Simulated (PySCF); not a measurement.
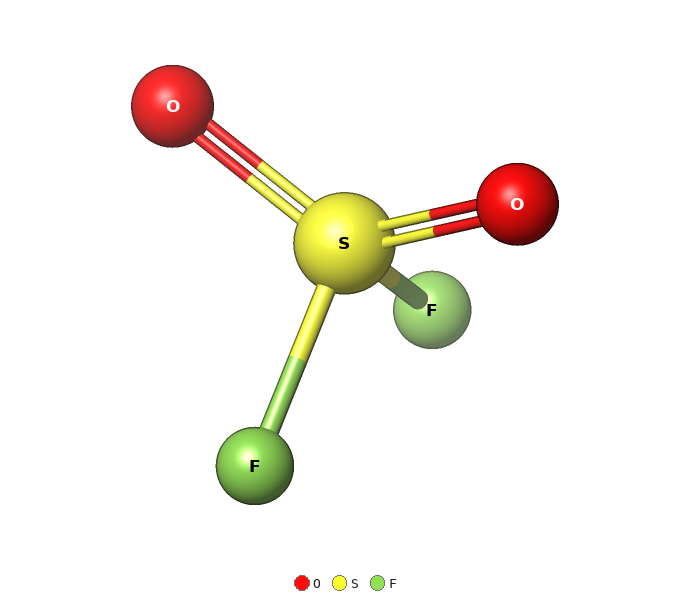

Orthographic view. Distant atoms are faded towards the background colour. The geometry was computed by an optimisation with PBE0-D3(BJ)/def2-SVP. No frequency run is at hand to confirm it as a minimum.

Question: Write the InChI string.

Answer: InChI=1S/F2O2S/c1-5(2,3)4

Cost: the PBE0-D3(BJ)/def2-SVP geometry optimisation behind this (5 atoms in its input) needed 11 s (wall time) on one thread of Arm Neoverse V1, with a peak memory of 0.32 GiB. The host was shared, so the time is rough.
